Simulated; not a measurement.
# Ga: properties of a relaxed candidate

This session takes a relaxed cell of Ga and sets out to see whether it has a gap, which orbitals make up the states near it and how charge is shared, tighten the relaxation, compute its phonons and repeat the electronic structure at other levels of theory.

Computed with an electronic-structure code (DFT PBE, scalar-relativistic, plane waves, PAW, unless a step names another level, unless a step's input says otherwise).

2 further runs of the same task are left out: 1 that didn't finish, 1 set aside as unsound or not needed.

### Step 1. The starting structure

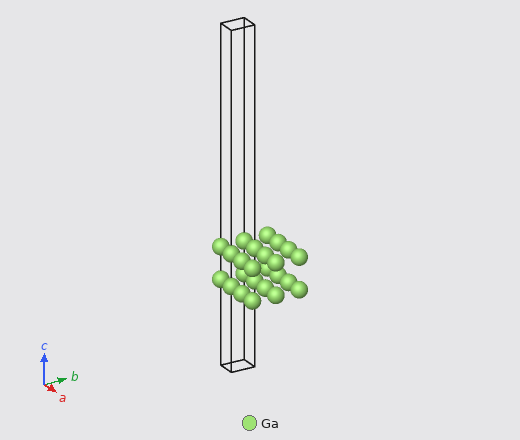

The starting structure, seen slightly off an axis (gallium green). 3×2×1 cells are drawn. Atoms on the faces are drawn again on the opposite ones.

Structure file:

```
Ga
1.0
     2.81481    0.00000    0.00000
    -1.40741    2.43770    0.00000
     0.00000    0.00000   28.42017
Ga
2
Direct
  0.00000 0.00000 0.34676
  0.00000 0.00000 0.25140
```

The cell was relaxed beforehand at this level, from a generated guess; it needn't be the stable form of this composition. At a tolerance of 0.05 Å it has layer group p6/mmm (No. 80); it has 3.43 Å²/atom, an uncorrected energy of +0.19 eV/atom over the standard state.

It is a sheet, periodic along a and b, with vacuum along c; volumes and pressures of the box carry no meaning, and space groups named for it are those of the box.

### Step 2. Static run: bands, density of states and charges

The input, input.yaml:

```yaml
crystal:
  lattice:
    - [2.8148116213, 0.0, 0.0]
    - [-1.4074058106, 2.4376983709, 0.0]
    - [0.0, 0.0, 28.42017296]
  atoms:
    - { symbol: Ga, position: [0.0, 0.0, 0.3467639335] }
    - { symbol: Ga, position: [0.0, 0.0, 0.2514027288] }
  periodic: [true, true, false]
basis:
  ecutwfc: 420
kpoints:
  mp_grid: { grid: [24, 24, 1] }
  band_path:
    path:
      - [0.0, 0.0, 0.0]
      - [0.5, 0.0, 0.0]
      - [0.33333333, 0.33333333, 0.0]
      - [0.0, 0.0, 0.0]
    npoints: 14
hamiltonian:
  xc: pbe
scf:
  occupations: { method: gaussian, width: 0.1 }
  n_extra_bands: 6
output:
  forces: true
  stress: true
  eigenvalues: true
  populations: true
  dos: { projected: true, de: 0.02, nscf_kmesh: { grid: [29, 29, 1] } }
  bader: true
  write_density: true
  write_potential: true
  elf: true
  volumetric_format: npy
```

On the command line:

```
> dft run input.yaml --threads 1 --pin off --max-ram 2048MiB --backend cpu --events-out ev --progress --plain --runs-dir out
```

The log of the run:

```text
Warning: RAYON_NUM_THREADS=1 ignored (pool sized by the plan → 1); use --threads N
scf.n_extra_bands = 6 over 13 filled bands (N_el = 26.0): the run solves 19 bands
Engine: dft, aarch64-unknown-linux-gnu
Pseudopotentials: kind: paw
Pseudopotential: Ga, paw, valence charge 13, recommended cutoff 420 eV (normal), Ga.paw
Functional definition: PBE
  parameter kappa = 0.804
  parameter beta = 0.06672455060314922
  exchange = pbe_x(kappa = kappa, mu = beta*pi^2/3)
  correlation = pbe_c(beta = beta)
Crystal: 2 atoms, lattice volume = 195.010 Å³
Basis set: ecut = 420 eV, 3863 PW (Γ), exchange–correlation on 40×40×384 points (8 copies of the dense FFT grid, shifted against one another)
Bands: 19, of which v1, the nominal top of the filled ones, is band 13 counted from 1 (12 counted from 0)
Symmetry: 24 space group operations
Space group: P6/mmm (ITA 191), of the structure as read, at distance tolerance 5.8e-5 Å
k-points: 61 of 576
Non-local potential: Ga, projectors of the file, l = 0: 2, l = 1: 2, l = 2: 3, l = 3: 1
PAW form: soft (Blöchl's): semilocal exchange-correlation on the pseudo side does not see the compensation charge
PAW one-centre angular grid: Ga, 590 points (default); XC on 64 Gauss nodes
Initial density: superposition of atomic densities (neutral atoms: chi_scale 0, normalization atom), corrected by the library's trained network
Initial wavefunctions: pseudopotential atomic-orbital guess
Functional: x = pbe(κ = 0.804, μ = 0.2195149727645171), c = pbe(β = 0.06672455060314922)
SCF iter   1: F=—  HF=-7565.660038 eV  |F-HF|=—  |Δ(HF+E_count)|=         —  Δρ=1.00e-3  dr2=3.33e-3  ethr=1.77e-3  ⟨swp⟩=9.6  Hψ=7467  notcnv=0
preconditioner: auto → LDOS  [metal: Δε(μ)=0.008 eV  Ē_g=17.038 eV  σ=0.100 eV  W_gap=0.05  n_scr=16 (ndim 8)  ℏωp=13.6 eV  f_vac=0.753  D(μ)=1.52/eV (n_scr^D=10)  β→1.0]
SCF iter   2: F=—  HF=-7565.661757 eV  |F-HF|=—  |Δ(HF+E_count)|=   1.72e-3  Δρ=9.18e-4  dr2=3.50e-3  ethr=1.28e-5  ⟨swp⟩=3.1  Hψ=3419  notcnv=0  defer=81
SCF iter   3: F=—  HF=-7565.660924 eV  |F-HF|=—  |Δ(HF+E_count)|=   8.33e-4  Δρ=1.84e-4  dr2=5.17e-5  ethr=1.28e-5  ⟨swp⟩=2.1  Hψ=2054  notcnv=0  defer=81
SCF iter   4: F=—  HF=-7565.660916 eV  |F-HF|=—  |Δ(HF+E_count)|=   8.34e-6  Δρ=1.60e-4  dr2=2.83e-5  ethr=1.99e-7  ⟨swp⟩=3.0  Hψ=2631  notcnv=0  defer=78
SCF iter   5: F=—  HF=-7565.660901 eV  |F-HF|=—  |Δ(HF+E_count)|=   1.50e-5  Δρ=3.10e-5  dr2=2.18e-6  ethr=1.09e-7  ⟨swp⟩=2.1  Hψ=1964  notcnv=0  defer=78
SCF iter   6: F=—  HF=-7565.660902 eV  |F-HF|=—  |Δ(HF+E_count)|=   1.09e-6  Δρ=7.42e-6  dr2=2.05e-7  ethr=8.38e-9  ⟨swp⟩=2.9  Hψ=2207  notcnv=0  defer=78
SCF iter   7: F=-7565.660902 eV  HF=-7565.660902 eV  |F-HF|=5.72e-9  |Δ(HF+E_count)|=   1.49e-7  Δρ=1.61e-6  dr2=1.08e-8  ethr=3.85e-10  ⟨swp⟩=20.3  Hψ=11757  notcnv=0
SCF 1 converged in 7 iterations: F = -7565.660902 eV  dr2 = 1.08e-8
NSCF: frozen V_eff on 43 k-points
NSCF: frozen V_eff on 85 k-points
SCF converged after 7 iterations
Free energy (F): -7565.660902 eV
Harris-Foulkes:  -7565.660902 eV  (|F-HF|=5.72e-9)
Internal energy: -7565.653238 eV  (E = F + TS)
E sigma→0 (E₀):  -7565.657070 eV
Entropy (-TS):   -0.007664 eV (-3.832 meV/atom)
Fermi energy:    -4.070485 eV
--- Per-component energies (eV) ---
  E_band       = -426.204326
  E_kinetic    = 228.747151
  E_local      = -52462.517470  (includes V_loc(G=0)·N_el)
  E_nonlocal   = 843.756179
  E_hartree    = 25944.660680
  E_xc         = -138.231712
  E_vxc        = -115.468075  (∫ρ·V_xc dr)
  E_paw        = -3970.325961  (= ΣΔE_a)
  E_vpaw       = -810.032310  (= ΣTr[D̂ρ^β])
  E_aug_tail   = -0.000218  (compensation charges beyond the density's cutoff)
  E_ewald      = 21988.258113
  E_smearing   = -0.007664  (= −TS)
  E_closure    = -0.000000  (closes the sum)
  Σ components = -7565.660902   (vs F -7565.660902, Δ=0.00e0)
--- Forces (eV/Å), atoms counted from 1 ---
  atom   1  Ga    -0.00000000     0.00000000     0.00151810
  atom   2  Ga    -0.00000000    -0.00000000    -0.00151810
  max |Σ_I F_I| component: 6.51e-19 eV/Å
--- 2D stress c σ (N/m, compression-positive) ---
        0.005652       0.000000       0.000000
       -0.000000       0.005652       0.000000
        0.000000       0.000000       0.000000
  P = ½ c Tr σ = 0.0057 N/m
--- Band table (eV; the first three rows and the last of 61) ---
  k-point 0: bands = ["-19.0992", "-18.9477", "-18.8988", "-18.8988", "-18.8858", "-18.8858", "-18.7519", "-18.7519", "-18.6827", "-18.6827", "-14.3627", "-12.2158", "-6.8189", "-2.7864", "-0.4593 (-0.4671°)", "0.0895 (-0.0226°)", "0.8026", "1.2527", "2.4416"]
  k-point 1: bands = ["-19.0955", "-18.9428", "-18.9006", "-18.8937", "-18.8873", "-18.8808", "-18.7563", "-18.7527", "-18.6858", "-18.6834", "-14.3187", "-12.1739", "-6.7723", "-2.7423", "-0.4158 (-0.4236°)", "0.1336 (0.0214°)", "0.8461", "1.2968", "2.4845"]
  k-point 2: bands = ["-19.0851", "-18.9312", "-18.9055", "-18.8890", "-18.8789", "-18.8663", "-18.7691", "-18.7551", "-18.6949", "-18.6852", "-14.1866", "-12.0480", "-6.6330", "-2.6101", "-0.2855 (-0.2933°)", "0.2657 (0.1534°)", "0.9766", "1.4290", "2.6124"]
  k-point 60: bands = ["-18.9113", "-18.9113", "-18.8866", "-18.8076", "-18.8076", "-18.8050", "-18.8050", "-18.7826", "-18.7826", "-18.6532", "-6.7871", "-4.9738", "-4.9738", "-4.3085", "-3.3005", "-3.3005", "-0.4506", "3.6486", "3.6486"]
  ° read free of the cell's end (the report's vacuum.weakly_bound_levels)
--- Löwdin populations: 2 sites ---
  site symbol       q [e]
     0     Ga     12.9672
     1     Ga     12.9672
  spilling = 0.002524 (of n_electrons = 26.000000)
--- Bader charges: 2 sites ---
  site symbol  charge [e]  shift [e]
     0     Ga      0.0000     0.0000
     1     Ga      0.0000     0.0000
  estimated error of the sums over rays = 3.9e-4 e
```

Wall time 36 s (1 thread of Arm Neoverse V2, shared host); peak memory 0.51 GiB.

Per atom:

| atom | Löwdin electrons | Bader charge (e) | Bader volume (Å³) |
| --- | --- | --- | --- |
| Ga1 | 12.97 | +0.00 | 24.2 |
| Ga2 | 12.97 | +0.00 | 24.2 |

bands.tsv at the labelled points (eV, zero at the Fermi level; the bands nearest the Fermi level):

```tsv
point	band 11	band 12	band 13	band 14	band 15	band 16	band 17
Γ	-10.29	-8.14	-2.75	1.28	3.61	4.16	4.87
M	-4.19	-3.29	-1.88	-1.63	2.35	5.77	6.98
K	-2.72	-0.90	-0.90	-0.24	0.77	0.77	3.62
Γ	-10.29	-8.14	-2.75	1.28	3.61	4.16	4.87
```

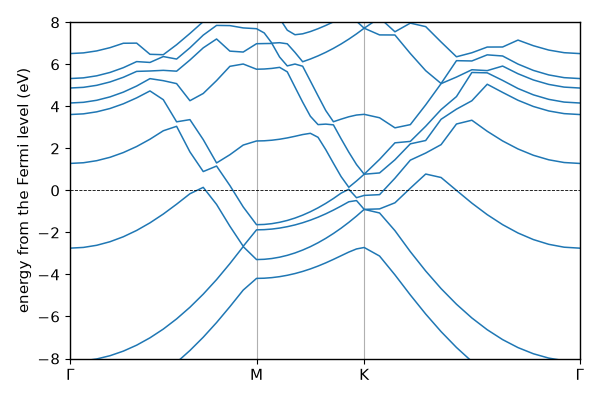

Bands along the path. Deeper bands lie below the window drawn.

States per cell in windows of 1 eV, from dos.tsv and pdos.tsv (zero at the Fermi level):

| from | to | total | Ga 4s | Ga 4p |
| --- | --- | --- | --- | --- |
| -8 | -7 | 0.57 | 0.33 | 0.23 |
| -7 | -6 | 0.57 | 0.30 | 0.26 |
| -6 | -5 | 0.57 | 0.30 | 0.26 |
| -5 | -4 | 0.61 | 0.36 | 0.25 |
| -4 | -3 | 0.49 | 0.26 | 0.23 |
| -3 | -2 | 0.74 | 0.22 | 0.51 |
| -2 | -1 | 0.84 | 0.20 | 0.62 |
| -1 | 0 | 0.91 | 0.19 | 0.70 |
| 0 | 1 | 0.74 | 0.14 | 0.58 |
| 1 | 2 | 1.18 | 0.23 | 0.90 |
| 2 | 3 | 1.30 | 0.19 | 1.04 |
| 3 | 4 | 1.09 | 0.12 | 0.78 |
| 4 | 5 | 1.42 | 0.14 | 0.59 |
| 5 | 6 | 2.04 | 0.13 | 0.68 |

Below -8 eV lie 21 or so more states.

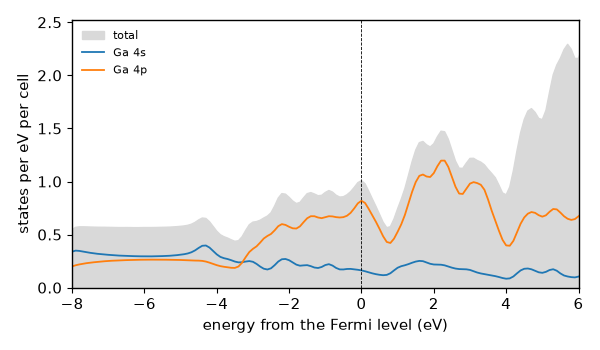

Total and projected density of states, smoothed over about 0.40 eV.

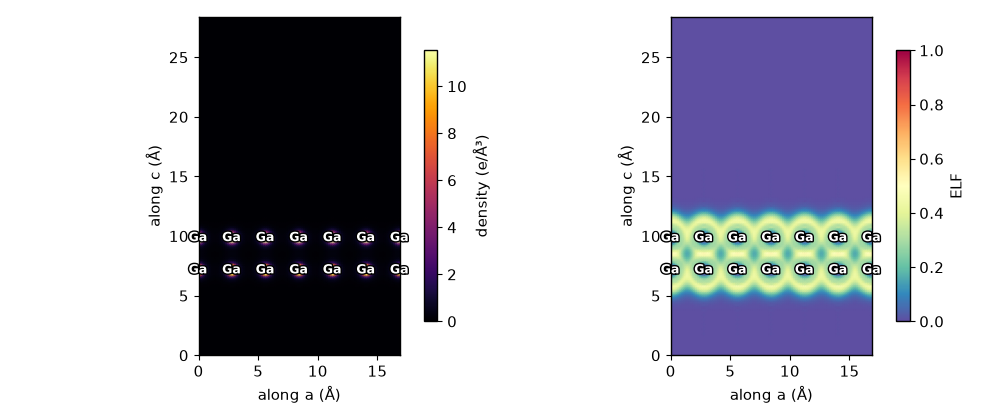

Density (left) and ELF (right) in a lattice plane of the grid's cell (edges 2.81 and 28.42 Å, at 0.000 of the third edge), which holds Ga. Only atoms in the plane are labelled; the density scale stops at 11.52 e/Å³. Both are smooth fields of the valence electrons: close to the nuclei they are not physical.

Maxima of ELF outside the ion cores: 0.52 on the Ga–Ga line, 1.3 Å from Ga; 0.47 beside Ga, off the lines to its neighbours, 1.4 Å from Ga.

### Step 3. Changed: ecutrho_ratio 4, mp_grid.grid [30, 30, 1], dr2_threshold 1.0e-05

The input, input.yaml:

```yaml
crystal:
  lattice:
    - [2.8148116213, 0.0, 0.0]
    - [-1.4074058106, 2.4376983709, 0.0]
    - [0.0, 0.0, 28.42017296]
  atoms:
    - { symbol: Ga, position: [0.0, 0.0, 0.3467639335] }
    - { symbol: Ga, position: [0.0, 0.0, 0.2514027288] }
  periodic: [true, true, false]
basis:
  ecutwfc: 420
  ecutrho_ratio: 4
kpoints:
  mp_grid: { grid: [30, 30, 1] }
hamiltonian:
  xc: pbe
scf:
  occupations: { method: gaussian, width: 0.1 }
  convergence: { dr2_threshold: 1.0e-05 }
output:
  forces: true
  eigenvalues: true
  stress: true
```

On the command line:

```
> dft run input.yaml --threads 1 --pin off --max-ram 2048MiB --backend cpu --events-out ev --progress --plain --runs-dir out
```

The log of the run, shortened:

```text
Warning: scf.convergence.dr2_threshold = 1e-5 eV is looser than this run's default, which is 1e-7 eV or tighter. The error in the forces grows as the threshold's square root, so leave the key out unless less accurate forces are enough
Warning: output.stress: scf.convergence.dr2_threshold = 1e-5 eV is looser than the 2e-10 eV advised for a printed stress (1e-10 eV for each atom of the cell: 2). What an SCF threshold leaves in a stress goes as its square root, and in the free energy as the threshold itself, and one [...]
Warning: RAYON_NUM_THREADS=1 ignored (pool sized by the plan → 1); use --threads N
[...]
[... 1 set-up line as earlier in the session ...]
[...]
E sigma→0 (E₀):  -7565.662638 eV
Entropy (-TS):   -0.004383 eV (-2.192 meV/atom)
Fermi energy:    -4.063120 eV
[...]
--- Forces (eV/Å), atoms counted from 1 ---
  atom   1  Ga     0.00000000     0.00000000     0.01378875
  atom   2  Ga     0.00000000     0.00000000    -0.01378875
[...]
--- 2D stress c σ (N/m, compression-positive) ---
       -0.130485      -0.000000       0.000000
        0.000000      -0.130485       0.000000
        0.000000       0.000000       0.000000
  P = ½ c Tr σ = -0.1305 N/m
--- Band table (eV; the first three rows and the last of 91) ---
  k-point 0: bands = ["-19.1222", "-18.9709", "-18.9242", "-18.9242", "-18.9112", "-18.9112", "-18.7754", "-18.7754", "-18.7062", "-18.7062", "-14.3858", "-12.2368", "-6.8359", "-2.7995", "-0.4642 (-0.4720°)", "0.0825", "0.7934"]
[...]
  ° read free of the cell's end (the report's vacuum.weakly_bound_levels)
```

Run time: 16 s. Hardware: 1 thread of Arm Neoverse V2, shared host; peak memory 0.53 GiB.

| run | ending | energy change | gap (eV) | force (eV/Å) | cycles | time |
| --- | --- | --- | --- | --- | --- | --- |
| step 2 | converged | 0 | 0.00 | 0.00 | 7 | 36 s |
| variant | converged | -2.0 meV/atom | 0.00 | 0.01 | 6 | 16 s |

Changing the k-point mesh and convergence setting moves the energy by -2.0 meV/atom. The energy is not variational in the mesh, so the sign tells nothing. Of the settings changed, the mesh is the one that moves energies this far.

### Step 4. Tight relaxation for the response runs, on the response runs' mesh and smearing

The input, input.yaml:

```yaml
crystal:
  lattice:
    - [2.8148116213, 0.0, 0.0]
    - [-1.4074058106, 2.4376983709, 0.0]
    - [0.0, 0.0, 28.42017296]
  atoms:
    - { symbol: Ga, position: [0.0, 0.0, 0.3467639335] }
    - { symbol: Ga, position: [0.0, 0.0, 0.2514027288] }
  periodic: [true, true, false]
basis:
  ecutwfc: 420
kpoints:
  mp_grid: { grid: [24, 24, 1] }
hamiltonian:
  xc: pbe
scf:
  occupations: { method: fermi_dirac, width: 0.15 }
output:
  forces: true
  stress: true
  eigenvalues: true
  write_density: true
  write_potential: true
  elf: true
  volumetric_format: npy
relax:
  adjacent_minimum: "off"
  f_tol: 0.001
  max_steps: 60
  cell: { stress_2d_tol: 0.005 }
```

On the command line:

```
> dft run input.yaml --threads 1 --pin off --max-ram 2048MiB --backend cpu --events-out ev --progress --plain --runs-dir out
```

The log of the run, shortened:

```text
Warning: RAYON_NUM_THREADS=1 ignored (pool sized by the plan → 1); use --threads N
band count auto-derived: 18 (N_el = 26.0; filled up to band 13; 17 by the electrons, moments and atoms)
[...]
[... 3 set-up lines as earlier in the session ...]
[...]
Crystal: 2 atoms, lattice volume = 195.010 Å³
[...]
  F+E_penalty+E_count = -7565.69559831 eV   max|allowed force component| = 3.470e-5 eV/Å   (the final SCF, on the basis selected at the relaxed cell)
  cell:  # Å, volume = 195.0850 Å³
    - [2.815355413258031, -2.8873125618673584e-11, 0.0]
    - [-1.4076777066040107, 2.438169308577928, 0.0]
    - [0.0, 0.0, 28.42017296]
  atoms:
    - { symbol: Ga, position: [2.993983784011924e-48, 5.987967568130212e-48, 0.34677342533686273] }
    - { symbol: Ga, position: [-2.993983917853431e-48, -5.987967835813227e-48, 0.2513932369631372] }
```

It took 64 s on 1 thread of Arm Neoverse V2, shared host; peak memory 0.52 GiB.

Step by step:

| step | energy from step 1 (eV/cell) | largest force component (eV/Å) | area (Å²) |
| --- | --- | --- | --- |
| 1 | 0.0000 | 0.0012 | 6.862 |
| 2 | 0.0000 | 0.0001 | 6.863 |
| 3 | 0.0000 | 0.0000 | 6.864 |
| 4 | 0.0000 | 0.0000 | 6.864 |

Step 1 is the start. The plane-wave basis is chosen anew at step 4, where the geometry repeats and the energy can jump.

|  | before | after |
| --- | --- | --- |
| a (Å) | 2.815 | 2.815 |
| b (Å) | 2.815 | 2.815 |
| γ (°) | 120.0 | 120.0 |
| area (Å²/atom) | 3.43 | 3.43 |
| thickness between outermost nuclei (Å) | 2.71 | 2.71 |
| shortest distance (Å) | 2.710 | 2.711 |
| layer group | p6/mmm (No. 80) | p6/mmm (No. 80) |

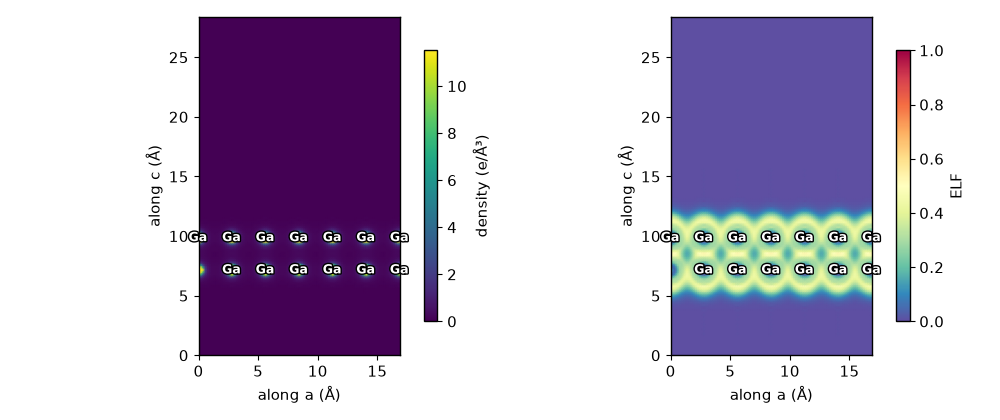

Density (left) and ELF (right) in a lattice plane of the grid's cell (edges 2.82 and 28.42 Å, at 0.000 of the third edge), which holds Ga. Only atoms in the plane are labelled; the density scale stops at 11.52 e/Å³. Both are smooth fields of the valence electrons: close to the nuclei they are not physical.

The highest ELF values outside the cores: 0.53 on the Ga–Ga line, 1.3 Å from Ga; 0.47 beside Ga, off the lines to its neighbours, 1.4 Å from Ga.

(Part 1 of 3 ends here.)
